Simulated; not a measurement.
# CsHgBr₃: single-point calculation

- system: CsHgBr₃ (Pm-3m, 5 atoms in the cell)
- method: DFT, PBEsol, all-electron LAPW, scalar-relativistic, no spin polarisation

It belongs to a series of runs on one base structure; here: product, LAPW. Figures and captions count atoms from 1; the log counts them from 0 in places.

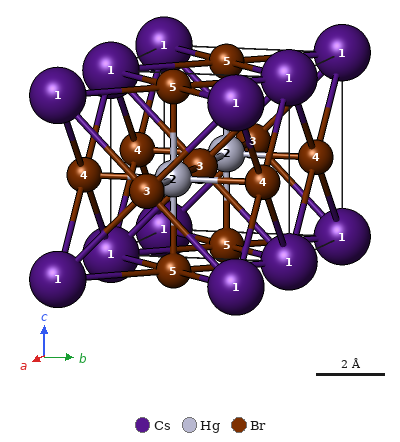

The structure (ball-and-stick view of the cell of the calculation, repeated 2 × 1 × 1, seen slightly off an axis; atoms are numbered from 1 in the order of the input).

Input:
```yaml
crystal:
  lattice:
    - [5.5352204341, 0.0, 0.0]
    - [0.0, 5.5352204341, 0.0]
    - [0.0, 0.0, 5.5352204341]
  atoms:
    - { symbol: Cs, position: [0.0, 0.0, 0.0] }
    - { symbol: Hg, position: [0.5, 0.5, 0.5] }
    - { symbol: Br, position: [0.0, 0.5, 0.5] }
    - { symbol: Br, position: [0.5, 0.0, 0.5] }
    - { symbol: Br, position: [0.5, 0.5, 0.0] }
kpoints:
  mp_grid: { grid: [4, 4, 4] }
scf:
  occupations: { method: fermi_dirac, width: 0.02 }
hamiltonian:
  xc: pbesol
  pseudopotentials: { kind: all_electron, lapw: { basis_error: 0.0005 } }
output:
  forces: true
  stress: true
  eigenvalues: true
```

Launched with:
```bash
dft run input.yaml --threads 2 --pin off --max-ram 5120MiB --backend cpu --events-out ev --progress --plain --runs-dir out
```

Output:
```
LAPW: plane waves up to 8.251 Å⁻¹, error target 5.0e-4 eV per atom; small_component_spin mean_spin; Br in spheres of 1.307 Å, 25 of its electrons in bands, Dirac shells []; Cs in spheres of 1.461 Å, 27 of its electrons in bands, Dirac shells []; Hg in spheres of 1.461 Å, 44 of its electrons in bands, Dirac shells [] (how accurate: hamiltonian.pseudopotentials.lapw.basis_error, Limitations)
Engine: dft, x86_64-unknown-linux-gnu
Pseudopotentials: kind: all_electron
Pseudopotential: Cs, LAPW, valence charge 27, lapw/all_electron/scalar/gaussian/Cs, Koelling and Harmon's equation, gaussian nucleus
Pseudopotential: Hg, LAPW, valence charge 44, lapw/all_electron/scalar/gaussian/Hg, Koelling and Harmon's equation, gaussian nucleus
Pseudopotential: Br, LAPW, valence charge 25, lapw/all_electron/scalar/gaussian/Br, Koelling and Harmon's equation, gaussian nucleus
Functional definition: PBEsol
  exchange = pbesol_x
  correlation = pbesol_c
Crystal: 5 atoms, lattice volume = 169.592 Å³
Basis set: ecut = 259.37587081515034 eV, 1575 PW (Γ), exchange–correlation at level 2
Bands: 88, of which v1, the nominal top of the filled ones, is band 73 counted from 1 (72 counted from 0)
Symmetry: 48 space group operations
Space group: Pm-3m (ITA 221), of the structure as read, at distance tolerance 5.5e-5 Å
k-points: 10 of 64
Non-local potential: Cs, projectors of the file, none
Non-local potential: Hg, projectors of the file, none
Non-local potential: Br, projectors of the file, none
Initial density: superposition of atomic densities (chi_scale 0.1, normalization cell, long waves kept (reshape's long-wave potential 0.00 eV rms))
Initial wavefunctions: plane waves of lowest kinetic energy (no species holds an atomic orbital)
Functional: x = pbesol(κ = 0.804, μ = 0.12345679012345678), c = pbesol(β = 0.046)
iter 1 solved again at ethr=1.29e-3 eV; its pass at ethr=1.00e-1 eV (dr2=1.88e0 eV) is discarded
SCF iter   1: F=—  HF=-958126.386722 eV  |F-HF|=—  |Δ(HF+E_count)|=         —  Δρ=1.99e-2  dr2=1.88e0  ethr=1.29e-3  ⟨swp⟩=2.5  Hψ=5439  notcnv=0
preconditioner: auto → LDOS  [insulator: Δε(μ)=0.733 eV  Ē_g=13.336 eV  σ=0.020 eV  W_gap=0.89  n_scr=56 (ndim 8)  ℏωp=18.5 eV  f_vac=0.316  D(μ)=1.42/eV (n_scr^D=6)  ε∞_Penn≈2.9  β→1.0]
iter 2 solved again at ethr=5.14e-5 eV; its pass at ethr=1.29e-3 eV (dr2=7.50e-2 eV) is discarded
SCF iter   2: F=—  HF=-958125.676572 eV  |F-HF|=—  |Δ(HF+E_count)|=   7.10e-1  Δρ=6.90e-3  dr2=7.50e-2  ethr=5.14e-5  ⟨swp⟩=2.0  Hψ=4720  notcnv=0
SCF iter   3: F=—  HF=-958125.555308 eV  |F-HF|=—  |Δ(HF+E_count)|=   1.21e-1  Δρ=5.02e-3  dr2=9.74e-2  ethr=5.14e-5  ⟨swp⟩=3.1  Hψ=2903  notcnv=0  defer=1
SCF iter   4: F=—  HF=-958125.496430 eV  |F-HF|=—  |Δ(HF+E_count)|=         —  Δρ=8.64e-4  dr2=3.62e-3  ethr=5.14e-5  ⟨swp⟩=2.8  Hψ=2740  notcnv=0
the basis was enlarged: its passes take 1.4 MiB over the memory plan, 2 of 2 planned eigensolver slots
SCF iter   5: F=—  HF=-958125.482366 eV  |F-HF|=—  |Δ(HF+E_count)|=   1.41e-2  Δρ=2.07e-4  dr2=7.58e-5  ethr=2.48e-6  ⟨swp⟩=3.0  Hψ=2785  notcnv=0
SCF iter   6: F=—  HF=-958125.482245 eV  |F-HF|=—  |Δ(HF+E_count)|=   1.22e-4  Δρ=6.81e-5  dr2=6.28e-6  ethr=5.19e-8  ⟨swp⟩=3.0  Hψ=2714  notcnv=0
SCF iter   7: F=—  HF=-958125.482255 eV  |F-HF|=—  |Δ(HF+E_count)|=   1.07e-5  Δρ=1.08e-5  dr2=2.49e-7  ethr=4.30e-9  ⟨swp⟩=3.0  Hψ=2726  notcnv=0
SCF iter   8: F=-958125.482255 eV  HF=-958125.482255 eV  |F-HF|=1.04e-7  |Δ(HF+E_count)|=   5.04e-7  Δρ=5.15e-6  dr2=3.32e-8  ethr=1.71e-10  ⟨swp⟩=3.0  Hψ=2715  notcnv=0
SCF 1 converged in 8 iterations: F = -958125.482255 eV  dr2 = 3.32e-8
```

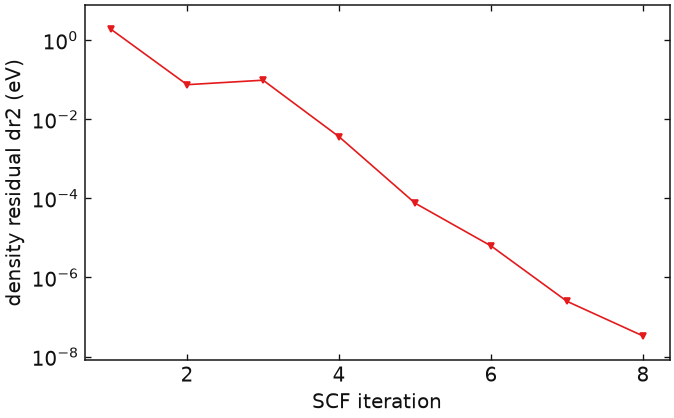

Convergence of the self-consistent field: density residual dr2 against the SCF iteration. The residual falls almost steadily, with no more than small rises.

```
SCF converged after 8 iterations
Free energy (F): -958125.482255 eV
Harris-Foulkes:  -958125.482255 eV  (|F-HF|=1.04e-7)
Internal energy: -958125.480168 eV  (E = F + TS)
E sigma→0 (E₀):  -958125.481211 eV
Entropy (-TS):   -0.002087 eV (-0.417 meV/atom)
Fermi energy:    6.738325 eV
--- Per-component energies (eV) ---
  E_band       = -12813.411659
  E_kinetic    = 1053608.434254
  E_xc         = -22536.404593
  E_electrostatic = -1989197.509829  (all electrons and nuclei)
  E_smearing   = -0.002087  (= −TS)
  E_closure    = 0.000000  (closes the sum)
  E_atoms      = -958113.434707  (free atoms, spherical and without spin; not in F)
  Σ components = -958125.482255   (vs F -958125.482255, Δ=0.00e0)
  Basis errors (estimates in eV, not in F): energy 2.8e-4 per atom: plane waves 2.6e-4 (1.4e-4 summed), levels above the bands 3.4e-213, relativity 3.0e-8, radial functions 2.2e-5, core shells 3.8e-9; eigenvalues (radial functions only) 2.4e-5; not estimated: angular momenta, meshes, grids; target (lapw.basis_error) 5.0e-4; muffin-tin radii Br 1.307 Å, Cs 1.461 Å, Hg 1.461 Å
--- Forces (eV/Å), atoms counted from 1 ---
  atom   1  Cs    -0.00000000    -0.00000000     0.00000000
  atom   2  Hg     0.00000000     0.00000000     0.00000000
  atom   3  Br     0.00000000     0.00000000     0.00000000
  atom   4  Br     0.00000000    -0.00000000     0.00000000
  atom   5  Br     0.00000000    -0.00000000    -0.00000000
  max |Σ_I F_I| component: 3.59e-29 eV/Å
--- Stress (GPa, compression-positive) ---
       -0.009534      -0.000000       0.000000
       -0.000000      -0.009534       0.000000
        0.000000       0.000000      -0.009534
  P = ⅓ Tr σ = -0.0095 GPa (-0.095 kbar)
--- Band table (eV; the first three rows and the last of 10) ---
  k-point 0: bands = ["-337.3260", "-337.3260", "-337.3260", "-337.3224", "-337.3224", "-223.9813", "-223.9813", "-223.9813", "-206.6031", "-159.7164", "-159.7164", "-159.7164", "-159.5471", "-159.5471", "-159.5471", "-159.5471", "-159.5471", "-159.5471", "-147.2284", "-147.2284", "-147.2284", "-107.3051", "-85.2488", "-85.2463", "-85.2463", "-85.2463", "-85.2444", "-85.2444", "-85.2444", "-60.8902", "-60.8902", "-60.8899", "-60.8899", "-60.8899", "-55.7306", "-55.7306", "-55.7306", "-53.2144", "-53.2144", "-53.2144", "-53.1705", "-53.1705", "-53.1705", "-53.1704", "-53.1704", "-53.1704", "-53.0440", "-53.0440", "-53.0440", "-53.0436", "-53.0436", "-53.0436", "-13.5092", "-7.5888", "-7.0748", "-7.0748", "-0.3460", "-0.3460", "-0.3460", "0.7876", "0.7876", "0.7876", "1.0217", "1.0217", "3.2729", "3.2729", "3.2729", "5.2433", "5.2792", "5.2792", "5.2792", "5.5707", "5.5707", "5.5707", "10.8605", "11.5535", "11.5535", "12.7059", "12.7059", "12.7059", "16.3685", "16.3685", "16.3685", "17.1431", "17.1431", "17.1431", "18.4040", "18.7614"]
  k-point 1: bands = ["-337.3260", "-337.3260", "-337.3260", "-337.3224", "-337.3224", "-223.9813", "-223.9813", "-223.9813", "-206.6031", "-159.7164", "-159.7164", "-159.7164", "-159.5471", "-159.5471", "-159.5471", "-159.5471", "-159.5471", "-159.5471", "-147.2284", "-147.2284", "-147.2284", "-107.3051", "-85.2488", "-85.2463", "-85.2463", "-85.2463", "-85.2444", "-85.2444", "-85.2444", "-60.8902", "-60.8902", "-60.8899", "-60.8899", "-60.8899", "-55.7307", "-55.7306", "-55.7306", "-53.2144", "-53.2144", "-53.2143", "-53.1705", "-53.1705", "-53.1705", "-53.1704", "-53.1704", "-53.1704", "-53.0440", "-53.0440", "-53.0440", "-53.0436", "-53.0436", "-53.0436", "-13.5074", "-7.5217", "-7.0991", "-7.0728", "-0.3337", "-0.3337", "-0.3300", "0.4669", "0.7608", "0.7608", "0.7881", "1.0219", "3.2342", "3.3274", "3.3274", "4.7844", "5.1708", "5.2567", "5.2567", "5.4909", "5.4909", "7.1915", "11.5816", "12.0433", "12.1356", "12.8734", "13.2585", "13.2585", "15.4035", "15.4534", "16.1486", "16.1486", "16.7336", "16.7336", "16.9329", "17.3532"]
  k-point 2: bands = ["-337.3260", "-337.3260", "-337.3260", "-337.3224", "-337.3224", "-223.9813", "-223.9813", "-223.9813", "-206.6031", "-159.7164", "-159.7164", "-159.7164", "-159.5471", "-159.5471", "-159.5471", "-159.5471", "-159.5471", "-159.5471", "-147.2284", "-147.2284", "-147.2284", "-107.3051", "-85.2488", "-85.2463", "-85.2463", "-85.2463", "-85.2444", "-85.2444", "-85.2444", "-60.8902", "-60.8902", "-60.8899", "-60.8899", "-60.8899", "-55.7307", "-55.7306", "-55.7306", "-53.2144", "-53.2144", "-53.2142", "-53.1705", "-53.1704", "-53.1704", "-53.1704", "-53.1704", "-53.1704", "-53.0440", "-53.0440", "-53.0440", "-53.0436", "-53.0436", "-53.0436", "-13.5056", "-7.4438", "-7.1323", "-7.0708", "-0.3215", "-0.3215", "-0.3190", "0.0275", "0.7354", "0.7354", "0.7887", "1.0221", "3.2377", "3.3781", "3.3781", "4.5428", "5.0699", "5.2963", "5.2963", "5.3544", "5.3544", "8.9759", "12.4305", "12.9068", "13.0377", "13.1119", "13.2827", "14.1943", "14.1943", "14.7785", "15.0261", "15.6320", "15.6320", "16.0686", "16.0686", "16.1778"]
  k-point 9: bands = ["-337.3260", "-337.3260", "-337.3260", "-337.3224", "-337.3224", "-223.9813", "-223.9813", "-223.9813", "-206.6031", "-159.7164", "-159.7164", "-159.7164", "-159.5471", "-159.5471", "-159.5471", "-159.5471", "-159.5471", "-159.5471", "-147.2284", "-147.2284", "-147.2284", "-107.3051", "-85.2488", "-85.2463", "-85.2463", "-85.2463", "-85.2444", "-85.2444", "-85.2444", "-60.8902", "-60.8902", "-60.8899", "-60.8899", "-60.8899", "-55.7307", "-55.7307", "-55.7307", "-53.2142", "-53.2142", "-53.2142", "-53.1704", "-53.1704", "-53.1704", "-53.1704", "-53.1704", "-53.1704", "-53.0440", "-53.0440", "-53.0440", "-53.0436", "-53.0436", "-53.0436", "-13.5005", "-7.1268", "-7.1268", "-7.1268", "-0.4586", "-0.4586", "-0.4586", "-0.0498", "-0.0498", "0.4038", "0.6921", "0.6921", "0.6921", "4.7560", "4.7560", "4.7560", "5.9442", "5.9442", "5.9442", "6.6973", "6.6973", "11.0739", "11.0739", "11.0739", "11.7570", "12.3188", "13.6570", "13.6570", "13.6570", "14.3928", "14.3928", "16.3267", "16.3267", "16.3267", "16.4670", "16.4670"]
```

Results in brief:

- outcome: converged
- space group (tolerance 0.01 Å): Pm-3m (221)
- electrons in bands (core shells apart): 146
- free energy: −958125.4823 eV
- Fermi energy: 6.738 eV
- pressure: −0.01 GPa
- largest force (length of the vector): under 0.001 eV/Å
- hardware: 2 threads of Intel Xeon @ 2.80GHz (Skylake/Cascade Lake), 24 GiB of memory available, shared host
- wall time: 15 s (CPU time 28 s)
- peak memory: 0.65 GiB

Spin–orbit coupling is left out, which matters for Hg.
